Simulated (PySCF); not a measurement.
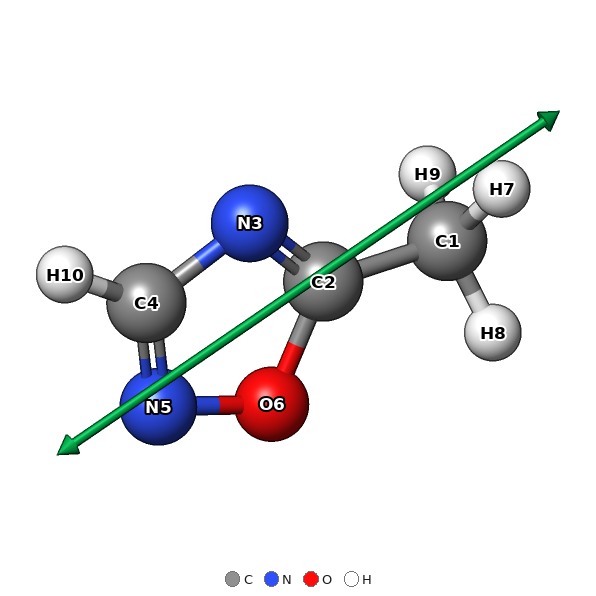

The double arrow shows the direction of the transition dipole to excited singlet state 3 (its length means nothing). Geometry: a frame of a GFN2-xTB molecular-dynamics simulation, not a minimum. Method: TDDFT PBE0/def2-SVPD, vertical, gas phase, core orbitals frozen in the response (PySCF 2.14.0).

Question: How is the transition polarised?

Answer: Nearly parallel to the N3–C4 bond.

Question: Where does the transition lie, and how strong is it?

Answer: 6.94 eV (179 nm), oscillator strength 0.15, mainly HOMO → LUMO (weight 0.67); transition dipole 2.35 D.

Time and hardware: the TDDFT PBE0/def2-SVPD run behind this (10 atoms in its input) took 30 s of wall time on one thread (processor not recorded).
